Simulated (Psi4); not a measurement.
**wB97M-V/def2-TZVP run of BSiH5 (boranylsilane)**

What is the energy change on altering one bond length of BSiH5 (boranylsilane) at wB97M-V/def2-TZVP? 

Program for the calculation: Psi4 1.11.

### 1 The system as given

BSiH5: 7 atoms, total charge 0, spin state singlet. As SMILES, `B[SiH3]`. The coordinates come from a PBE0-D4/def2-TZVP relaxation.

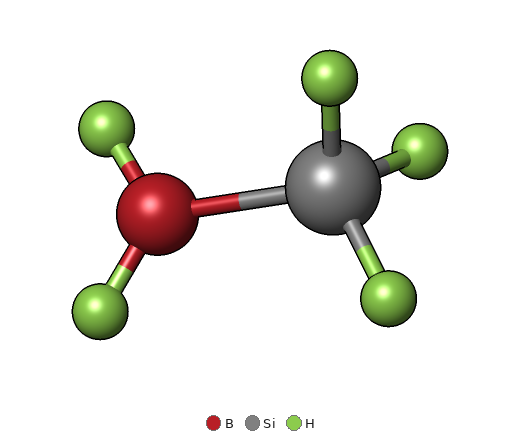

Viewed from a chosen angle; boron red, silicon grey, hydrogen green.

### 2 A single-point energy at wB97M-V/def2-TZVP

bh5si.xyz reads:

```xyz
7
BH5Si
B     -0.043200    -1.189000     0.204300
Si     0.089100     0.785300    -0.148500
H     -1.126000    -1.690600     0.290100
H      0.906400    -1.902500     0.335400
H     -0.616000     1.093400    -1.427200
H     -0.623600     1.516700     0.939600
H      1.474500     1.318800    -0.239500
```

bh5si_ase.py reads:

```python
import numpy as np
from ase.calculators.psi4 import Psi4
from ase.io import read

mol = read('bh5si.xyz')
calc = Psi4(atoms=mol, method='wb97m-v', basis='def2-TZVP', memory='2200MB', num_threads=1, charge=0, multiplicity=1, label='psi4-calc')
calc.psi4.set_options({'puream': True, 'e_convergence': 1e-09, 'd_convergence': 1e-08, 'scf_type': 'pk', 'dft_radial_points': 99, 'dft_spherical_points': 590})
mol.calc = calc

print(f'energy: {mol.get_potential_energy():.6f} eV')
```

Command:

```console
python bh5si_ase.py
```

psi4-calc.dat:

```text
[...]
  Running in c1 symmetry.
[...]
  Nuclear repulsion =   47.564448936710967
[...]
  Multiplicity = 1
[...]
  Nalpha       = 12
  Nbeta        = 12
[...]
    Number of basis functions: 98
[...]
   @RKS iter   1:  -317.20643020286423   -7.08627e-01   3.05577e-03 ADIIS/DIIS
[...]
   @RKS iter  10:  -317.25164899827683   -5.22959e-12   2.29237e-09 DIIS
[...]
    Orbital Energies [Eh]
    ---------------------
    Doubly Occupied:
       1A    -66.390514     2A     -6.924223     3A     -5.428562
       4A     -3.742261     5A     -3.742058     6A     -3.741253
       7A     -0.673790     8A     -0.589998     9A     -0.471255
      10A     -0.442820    11A     -0.426988    12A     -0.391525
[...]
  @RKS Final Energy:  -317.25164899827683
   => Energetics <=
    Nuclear Repulsion Energy =             47.5644489367109671
    One-Electron Energy =                -531.4106944121313063
    Two-Electron Energy =                 186.2466469704255303
    DFT Exchange-Correlation Energy =     -19.7511492537907856
    Empirical Dispersion Energy =           0.0000000000000000
    VV10 Nonlocal Energy =                  0.0990987605087938
    Total Energy =                       -317.2516489982767780
[...]
 Multipole Moments:
 ------------------------------------------------------------------------------------
     Multipole            Electronic (a.u.)      Nuclear  (a.u.)        Total (a.u.)
 ------------------------------------------------------------------------------------
 L = 1.  Multiply by 2.5417464519 to convert [e a0] to [Debye]
 Dipole X            :          0.1294281           -0.1158999            0.0135283
 Dipole Y            :         -0.8320305            0.6794414           -0.1525891
 Dipole Z            :          0.1494650           -0.1220477            0.0274173
 Magnitude           :                                                    0.1556218
[...]
```

Standard output:

```text
energy: -8632.857088 eV
```

It took 3.1 min on 1 thread of Intel Xeon Platinum 8259CL at 2.50GHz (Skylake/Cascade Lake), shared host; peak memory 1.3 GiB.

### 3 The distorted shape at the same level

bh5si.xyz reads:

```xyz
7
BH5Si
B     -0.251045    -1.269038     0.217952
Si    -0.118745     0.705262    -0.134848
H     -1.333845    -1.770638     0.303752
H      0.698555    -1.982538     0.349052
H     -0.823845     1.013362    -1.413548
H     -0.831445     1.436662     0.953252
H      1.474500     1.318800    -0.239500
```

job.py reads:

```python
import psi4

psi4.set_memory('2200 MB')
psi4.set_num_threads(1)
psi4.core.set_output_file('run.log', False)

with open('bh5si.xyz') as f:
    atoms = ''.join(f.readlines()[2:])
geom = psi4.geometry('0 1\n' + atoms + 'symmetry c1\nno_reorient\nno_com')

options = {'basis': 'def2-TZVP', 'reference': 'rks', 'puream': True, 'e_convergence': 1e-09, 'd_convergence': 1e-08, 'scf_type': 'pk', 'dft_radial_points': 99, 'dft_spherical_points': 590}
psi4.set_options(options)

result, w = psi4.energy('wb97m-v', return_wfn=True)
print(f'wb97m-v energy: {result:.10f} Eh')
```

Command:

```console
python job.py
```

run.log:

```text
[...]
  Running in c1 symmetry.
[...]
  Nuclear repulsion =   46.820991826101640
[...]
  Multiplicity = 1
[...]
  Nalpha       = 12
  Nbeta        = 12
[...]
    Number of basis functions: 98
[...]
   @RKS iter   1:  -317.19226687182629   -7.57607e-01   3.02574e-03 ADIIS/DIIS
[...]
   @RKS iter  10:  -317.23856993095114   -5.57066e-12   3.06567e-09 DIIS
[...]
    Orbital Energies [Eh]
    ---------------------
    Doubly Occupied:
       1A    -66.406431     2A     -6.928032     3A     -5.441192
       4A     -3.755080     5A     -3.754820     6A     -3.753943
       7A     -0.671762     8A     -0.588170     9A     -0.468898
      10A     -0.446725    11A     -0.411096    12A     -0.392389
[...]
  @RKS Final Energy:  -317.23856993095114
   => Energetics <=
    Nuclear Repulsion Energy =             46.8209918261016398
    One-Electron Energy =                -529.8125060422431716
    Two-Electron Energy =                 185.3679781027165916
    DFT Exchange-Correlation Energy =     -19.7141201724889292
    Empirical Dispersion Energy =           0.0000000000000000
    VV10 Nonlocal Energy =                  0.0990863549627268
    Total Energy =                       -317.2385699309512006
[...]
 Multipole Moments:
 ------------------------------------------------------------------------------------
     Multipole            Electronic (a.u.)      Nuclear  (a.u.)        Total (a.u.)
 ------------------------------------------------------------------------------------
 L = 1.  Multiply by 2.5417464519 to convert [e a0] to [Debye]
 Dipole X            :          6.9330996           -7.0557366           -0.1226369
 Dipole Y            :         -6.9187457            6.6974275           -0.2213182
 Dipole Z            :          1.6362859           -1.5970151            0.0392708
 Magnitude           :                                                    0.2560542
[...]
```

On the terminal:

```text
wb97m-v energy: -317.2385699310 Eh
```

Run time: 2.8 min. Hardware: 1 thread of Intel Xeon Platinum 8259CL at 2.50GHz (Skylake/Cascade Lake), shared host; peak memory 1.3 GiB.

### 4 Summary of results

At wB97M-V/def2-TZVP:

| quantity | value |
| --- | --- |
| first shape: total energy | -317.25165 Eh |
| first shape: dipole moment | 0.40 D |
| first shape: HOMO energy | -10.65 eV |
| first shape: LUMO energy | -0.52 eV |
| first shape: HOMO–LUMO gap | 10.13 eV |
| distorted shape: total energy | -317.23857 Eh |
| distorted shape: dipole moment | 0.65 D |
| distorted shape: HOMO energy | -10.68 eV |
| distorted shape: LUMO energy | -0.59 eV |
| distorted shape: HOMO–LUMO gap | 10.09 eV |
| energy change with the Si2–H7 bond stretched from 1.487 to 1.711 Å | 0.356 eV |

**Reading.** With the Si2–H7 bond stretched from 1.487 to 1.711 Å the energy rises by 0.36 eV (34.3 kJ/mol). The first shape isn't relaxed at this level, so the change isn't measured from a minimum.
